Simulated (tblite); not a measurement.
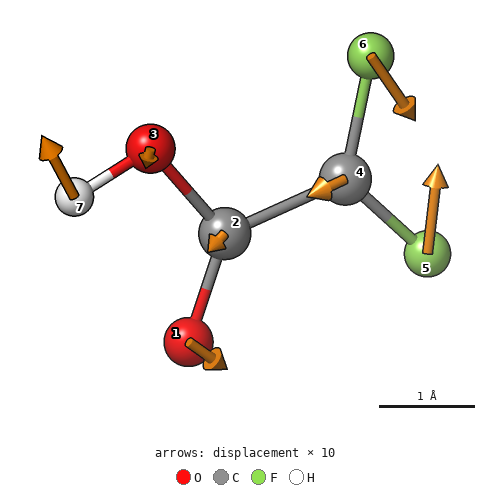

A relaxation of C$_{2}$HF$_{2}$O$_{2}$ (multiplicity 2). The starting structure is drawn; orange arrows show the displacements, magnified 10 times. The two geometries are superimposed by the best rigid fit.

A ball-and-stick model, seen at a tilt.

Method: GFN2-xTB geometry optimisation, gas phase (tblite). 

Q: Describe the change and its energy.

A: Over 21 geometry steps the energy falls by 20.6 kJ/mol. F5 moves most after the best rigid fit: 0.098 Å. Largest moves by element: F 0.098 Å, H 0.083 Å, O 0.060 Å, C 0.051 Å. Near-neighbour distances that change, for instance: C4–F6 1.355 → 1.315 Å, C4–F5 1.337 → 1.312 Å, C2–C4 1.457 → 1.434 Å, C2–O3 1.363 → 1.345 Å. Bond angles that change, for instance: F5–C4–F6 122.5° → 112.2°, C2–O3–H7 104.0° → 109.6°, C2–C4–F6 119.1° → 124.6°. The run took 0.05 s on 1 thread of Arm Neoverse V2, with other jobs on the host.
